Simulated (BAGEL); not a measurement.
# ROHF/6-31G(d) (density fitting with qzvpp-jkfit, spherical functions) run of CH4BNO− (SMILES [BH2-]NC=O)

What is the energy change on altering one bond length of CH4BNO− at ROHF/6-31G* (density fitting with qzvpp-jkfit, spherical functions)? 

The calculation is run with BAGEL 1.2.2.

### Step 1. The molecule

CH4BNO− has 8 atoms, charge -1, and is taken as a doublet. As SMILES, `[BH2-]NC=O`. The coordinates come from a GFN2-xTB relaxation. This is one conformer, not always the lowest.

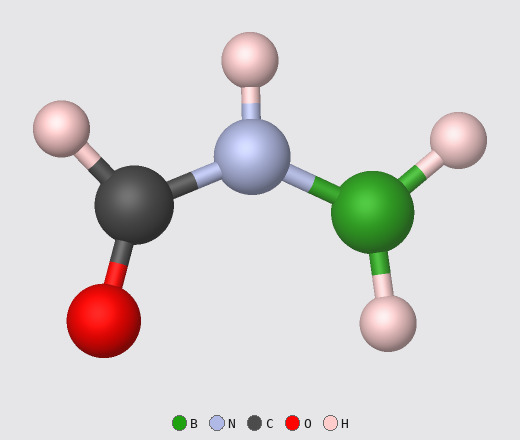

The structure, seen from a chosen angle (boron green, nitrogen light blue, carbon dark grey, oxygen red, hydrogen pink).

### Step 2. The energy at ROHF/6-31G(d) (density fitting with qzvpp-jkfit, spherical functions)

input.json reads:

```json
{ "bagel": [

{
  "title": "molecule",
  "basis": "6-31gs.json",
  "df_basis": "qzvpp-jkfit",
  "angstrom": "true",
  "geometry": [
    { "atom": "B", "xyz": [      -0.378840,       1.193730,      -0.384980 ] },
    { "atom": "N", "xyz": [       0.373680,       0.078060,       0.077210 ] },
    { "atom": "C", "xyz": [       0.065520,      -1.239200,       0.328340 ] },
    { "atom": "O", "xyz": [      -1.057980,      -1.806170,       0.189110 ] },
    { "atom": "H", "xyz": [       0.220350,       2.225190,      -0.510600 ] },
    { "atom": "H", "xyz": [      -1.523770,       1.105570,      -0.655760 ] },
    { "atom": "H", "xyz": [       1.350860,       0.264020,       0.268590 ] },
    { "atom": "H", "xyz": [       0.950190,      -1.821200,       0.688070 ] }
  ]
},

{
  "title": "rohf",
  "charge": -1,
  "nopen": 1
},

{
  "title": "print",
  "file": "orbitals.molden",
  "orbitals": "true"
}

]}
```

The basis set 6-31G* is read from a file made from the Basis Set Exchange's data (not shown).

Launch:

```sh
$ BAGEL_NUM_THREADS=1 BAGEL input.json > input.out
```

Output:

```text
* using 1 threads per process

  ===============================================================
  ===============================================================

  *** Geometry ***

  { "atom" : "B", "xyz" : [     -0.715904,      2.255823,     -0.727507 ] },
  { "atom" : "N", "xyz" : [      0.706153,      0.147512,      0.145906 ] },
  { "atom" : "C", "xyz" : [      0.123815,     -2.341749,      0.620473 ] },
  { "atom" : "O", "xyz" : [     -1.999292,     -3.413167,      0.357366 ] },
  { "atom" : "H", "xyz" : [      0.416401,      4.205000,     -0.964894 ] },
  { "atom" : "H", "xyz" : [     -2.879508,      2.089225,     -1.239207 ] },
  { "atom" : "H", "xyz" : [      2.552755,      0.498925,      0.507562 ] },
  { "atom" : "H", "xyz" : [      1.795599,     -3.441569,      1.300264 ] },

  Number of auxiliary basis functions:      376

  Since a DF basis is specified, we compute 2- and 3-index integrals:
    o Being stored without compression. Storage requirement is 0.012 GB

  Number of basis functions:       64
  Number of electrons      :       30

    * METHOD: MOLECULE                             0.13

  *** Open-shell HF ***

  === Nuclear Repulsion ===
   103.1700025141

      * DIIS with orbital gradients will be used.

  === ROHF iteration (6-31gs.json) ===
      0       -193.85832252          0.05594962           0.05
      1       -194.03374705          0.03549436           0.05
      2       -194.08780084          0.02370469           0.05
      3       -194.13185510          0.00211219           0.05
      4       -194.13253458          0.00123058           0.05
      5       -194.13300686          0.00075764           0.05
      6       -194.13340121          0.00069052           0.05
      7       -194.13427479          0.00061300           0.05
      8       -194.13505148          0.00034940           0.05
      9       -194.13533294          0.00041000           0.05
     10       -194.13529361          0.00006484           0.05
     11       -194.13546387          0.00003173           0.05
     12       -194.13547448          0.00001234           0.05
     13       -194.13546641          0.00000554           0.05
     14       -194.13546500          0.00000215           0.05
     15       -194.13546543          0.00000090           0.05
     16       -194.13546604          0.00000029           0.05
     17       -194.13546600          0.00000020           0.05
     18       -194.13546602          0.00000008           0.05
     19       -194.13546601          0.00000004           0.05
     20       -194.13546599          0.00000001           0.05
     21       -194.13546599          0.00000001           0.05
    * SCF iteration converged.

    * S^2 (ROHF) is 0.7500

    * Permanent dipole moment:
           (   -1.716728,     0.965286,    -0.656910) a.u.

    * METHOD: ROHF                                 1.18

    * METHOD: PRINT                                0.01

  ===============================================================
```

Run time: 1.4 s. Hardware: 1 thread of Arm Neoverse V1, shared host.

### Step 3. The distorted shape, same level

job.json reads:

```json
{ "bagel": [

{
  "title": "molecule",
  "basis": "6-31gs.json",
  "df_basis": "qzvpp-jkfit",
  "angstrom": true,
  "geometry": [
    { "atom": "B", "xyz": [   -0.468726,    1.038999,   -0.366136 ] },
    { "atom": "N", "xyz": [    0.283794,   -0.076671,    0.096054 ] },
    { "atom": "C", "xyz": [   -0.024366,   -1.393931,    0.347184 ] },
    { "atom": "O", "xyz": [   -1.147866,   -1.960901,    0.207954 ] },
    { "atom": "H", "xyz": [    0.220350,    2.225190,   -0.510600 ] },
    { "atom": "H", "xyz": [   -1.613656,    0.950839,   -0.636916 ] },
    { "atom": "H", "xyz": [    1.260974,    0.109289,    0.287434 ] },
    { "atom": "H", "xyz": [    0.860304,   -1.975931,    0.706914 ] }
  ]
},
{ "title": "rohf", "charge": -1, "nopen": 1 },
{ "title": "print", "file": "orbitals.molden", "orbitals": true }

]}
```

The basis set 6-31G* is read from a file made from the Basis Set Exchange's data (not shown).

Launch:

```sh
$ BAGEL_NUM_THREADS=1 BAGEL job.json > job.out
```

Output:

```text
* using 1 threads per process

  ===============================================================
  ===============================================================

  *** Geometry ***

  { "atom" : "B", "xyz" : [     -0.885764,      1.963424,     -0.691897 ] },
  { "atom" : "N", "xyz" : [      0.536293,     -0.144887,      0.181516 ] },
  { "atom" : "C", "xyz" : [     -0.046045,     -2.634148,      0.656083 ] },
  { "atom" : "O", "xyz" : [     -2.169152,     -3.705566,      0.392976 ] },
  { "atom" : "H", "xyz" : [      0.416401,      4.205000,     -0.964894 ] },
  { "atom" : "H", "xyz" : [     -3.049368,      1.796825,     -1.203597 ] },
  { "atom" : "H", "xyz" : [      2.382896,      0.206526,      0.543172 ] },
  { "atom" : "H", "xyz" : [      1.625739,     -3.733968,      1.335874 ] },

  Number of auxiliary basis functions:      376

  Since a DF basis is specified, we compute 2- and 3-index integrals:
    o Being stored without compression. Storage requirement is 0.012 GB

  Number of basis functions:       64
  Number of electrons      :       30

    * METHOD: MOLECULE                             0.13

  *** Open-shell HF ***

  === Nuclear Repulsion ===
   102.6703754285

      * DIIS with orbital gradients will be used.

  === ROHF iteration (6-31gs.json) ===
      0       -193.84432364          0.05594355           0.05
      1       -194.02202659          0.03561339           0.05
      2       -194.07772699          0.02363745           0.05
      3       -194.12229185          0.00215364           0.05
      4       -194.12305065          0.00129774           0.05
      5       -194.12359599          0.00081597           0.05
      6       -194.12407894          0.00075237           0.05
      7       -194.12511932          0.00067489           0.05
      8       -194.12613803          0.00037769           0.05
      9       -194.12636341          0.00053832           0.05
     10       -194.12637601          0.00010798           0.05
     11       -194.12664650          0.00003559           0.05
     12       -194.12664589          0.00002485           0.05
     13       -194.12662907          0.00000749           0.05
     14       -194.12663407          0.00000356           0.05
     15       -194.12663298          0.00000160           0.05
     16       -194.12663366          0.00000059           0.05
     17       -194.12663383          0.00000029           0.05
     18       -194.12663381          0.00000019           0.05
     19       -194.12663382          0.00000007           0.05
     20       -194.12663381          0.00000003           0.05
     21       -194.12663379          0.00000002           0.05
     22       -194.12663379          0.00000001           0.05
     23       -194.12663379          0.00000001           0.05
    * SCF iteration converged.

    * S^2 (ROHF) is 0.7500

    * Permanent dipole moment:
           (   -1.632474,     1.157107,    -0.684929) a.u.

    * METHOD: ROHF                                 1.29

    * METHOD: PRINT                                0.01

  ===============================================================
```

Run time: 1.6 s. Hardware: 1 thread of Arm Neoverse V1, shared host.

### Step 4. Summary of results

At ROHF/6-31G* (density fitting with qzvpp-jkfit, spherical functions):

| quantity | value |
| --- | --- |
| first shape: total energy | -194.13547 Eh |
| first shape: ⟨S²⟩ | 0.750 |
| distorted shape: total energy | -194.12663 Eh |
| distorted shape: ⟨S²⟩ | 0.750 |
| energy change with the B1–H5 bond stretched from 1.199 to 1.379 Å | 0.240 eV |

With the B1–H5 bond stretched from 1.199 to 1.379 Å the energy rises by 0.24 eV (5.5 kcal/mol). The first shape isn't relaxed at this level, so the change isn't measured from a minimum.
